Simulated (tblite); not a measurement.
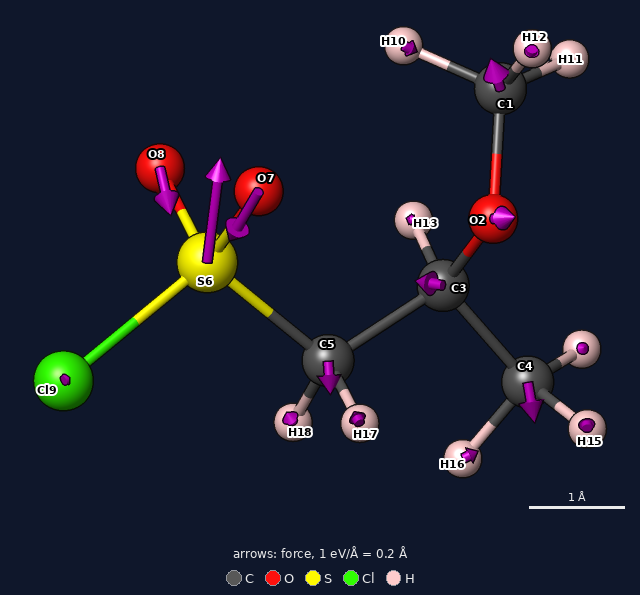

Starting geometry of C$_{4}$H$_{9}$ClO$_{3}$S with the computed forces as purple arrows. A ball-and-stick model, seen at a tilt.

Theory: tblite 0.8.0, GFN2-xTB geometry optimisation, gas phase. 

### What follows when this structure is relaxed?

It isn't relaxed: the largest force vector, on the S atom, is 5.92 eV/Å. The final displacements have little in common with the starting forces (cosine between the two patterns 0.16). The atom that moves furthest after the best rigid fit is an O atom (0.75 Å). By element the largest moves are O 0.75 Å, H 0.71 Å, Cl 0.50 Å, S 0.38 Å, C 0.25 Å. Some distances before and after: O–S 3.049 → 2.417 Å, O–S 1.524 → 1.421 Å, C–O 1.352 → 1.420 Å, O–S 1.490 → 1.426 Å. Among the angles between lasting bonds that change: C–C–S 113.2° → 99.8°, O–S–O 108.9° → 121.2°, C–S–Cl 106.8° → 97.0°. Among other motions, groups turn about C–O by about 30°, C–C by about 25°, C–S by about 25°. Over 111 geometry steps the energy falls by 1.130 eV. Cost: 1.8 s on 1 thread of Intel(R) Xeon(R) Platinum 8259CL CPU @ 2.50GHz, with other jobs on the host.
